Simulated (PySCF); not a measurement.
**C3H5Br (SMILES C=CCBr): density, localisation and related maps**

```xyz
9

C    -1.2687   -0.3211    0.5834
C    -0.2368    0.4511    0.2388
C     0.8566    0.0108   -0.6624
Br    2.5806   -0.0139    0.2718
H    -2.0645    0.0459    1.2361
H    -1.3559   -1.3511    0.2224
H    -0.1648    1.4752    0.6225
H     1.0072    0.7006   -1.5034
H     0.6988   -1.0055   -1.0452
```

Geometry: PBE0-D3(BJ)/def2-SVP.

Theory: PySCF 2.14.0, PBE0/def2-SVPD, SCF density, gas phase.

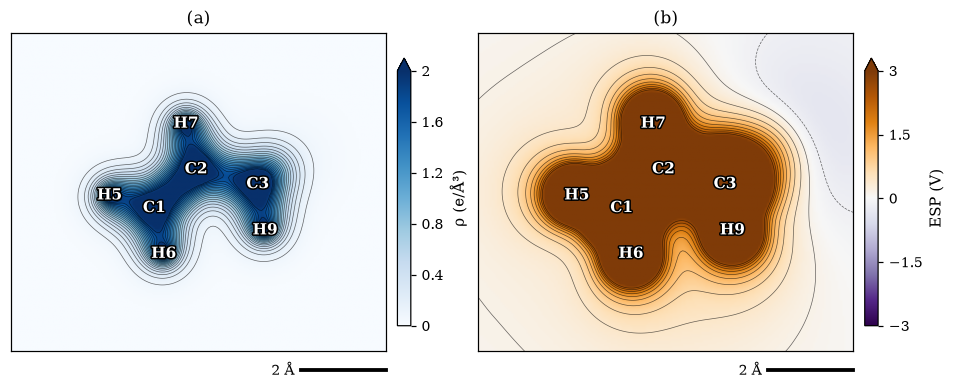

Figure 1. (a) total electron density; (b) molecular electrostatic potential on the plane of atoms C1, C2 and C3.

> Describe what can be read from this map.

- The section cuts through C and H sites.
- C–C (1.33 Å): the density is about 2.3 e/Å³ at the midpoint.
- C–H (1.09 Å): ρ at the midpoint is about 1.9 e/Å³.
- C–C (1.48 Å): ρ is about 1.8 e/Å³ halfway.
- In this plane, outside the dense part of the molecule, the potential is most negative (−0.3 V) near Br4, which lies off the plane.

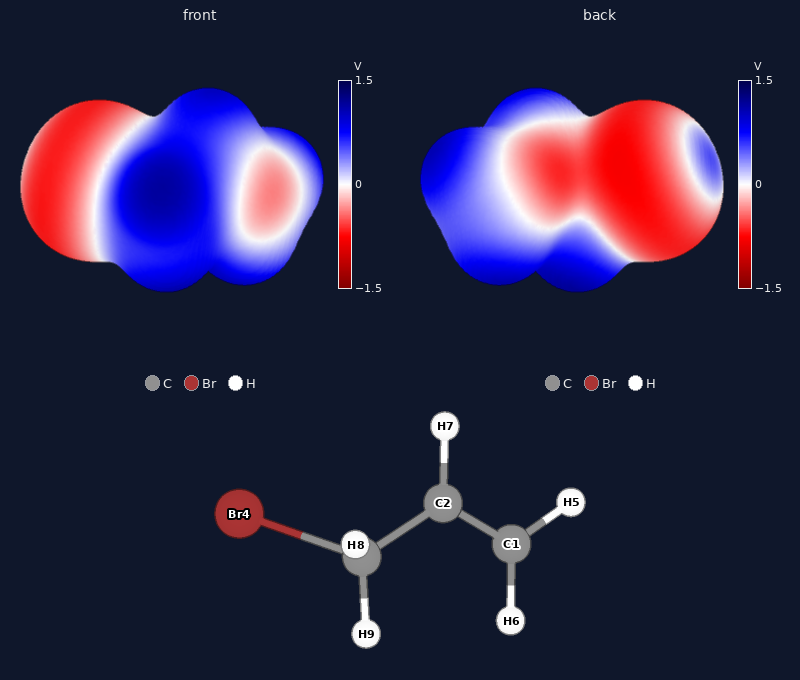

Figure 2. The electrostatic potential painted on the density surface at 0.002 e/bohr³, seen from the front and from behind; red is negative and blue positive. The bare structure is drawn below in the same view.

> Which sites attract a positive test charge, and which a negative one?

A positive charge is drawn to the negative regions and a negative charge to the positive ones. The most negative region (about −0.8 V) lies over Br4, the most positive (about +1.1 V) over H8 and H9. Br4 shows a σ-hole: about +0.5 V at the tip opposite its bond, against about −0.7 V on its flanks.

Time and hardware: the TDDFT PBE0/def2-SVPD run behind this (9 atoms in its input) took 18 s (wall time) on one thread of Intel Xeon Platinum 8259CL, with a peak memory of 0.6 GiB. The host was shared with other jobs, which can slow a run.
